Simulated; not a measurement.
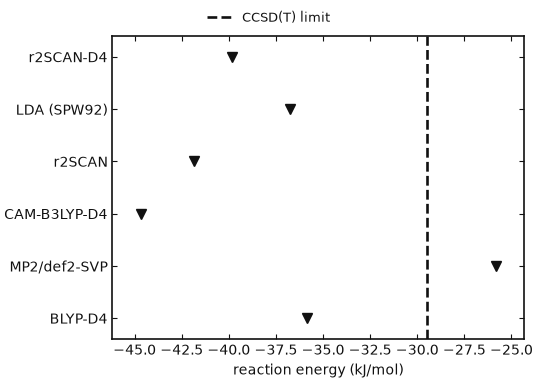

Electronic reaction energy of CH₃Cl₃SeTi (C[Se][Ti]([Cl])([Cl])[Cl]) + HCl (Cl) → TiCl₄ ([Cl][Ti]([Cl])([Cl])[Cl]) + CH₄Se (C[SeH]) (SMILES in brackets) at several levels (functionals in def2-TZVPP unless a basis is named), isolated molecules at PBE0-D4 triple-zeta geometries, minima by their frequencies, no zero-point or thermal terms. The line is frozen-core CCSD(T) at the basis limit (MP2 extrapolated from triple and quadruple zeta, plus CCSD(T) less MP2 in a smaller set). No dispersion term is added to r2SCAN. The distance of MP2/def2-SVP to the limit includes basis error.

> What do zero-point energy and temperature add?

Zero-point change 3.1 kJ/mol; at 298.15 K and 1 bar the CCSD(T) limit plus thermal terms gives an enthalpy of reaction of −30.4 and a free energy of −26.9 kJ/mol (harmonic PBE0-D4 modes, ideal gas).

> Which level comes closest to the line (CCSD(T) limit), and which misses most?

Closest MP2/def2-SVP (−25.8 kJ/mol), against −29.5 kJ/mol; farthest CAM-B3LYP-D4 (−44.7 kJ/mol).

Known limits of this run: no scalar relativity up to krypton; outer-core shells are correlated without core-valence functions, which makes the correlated values less sure.
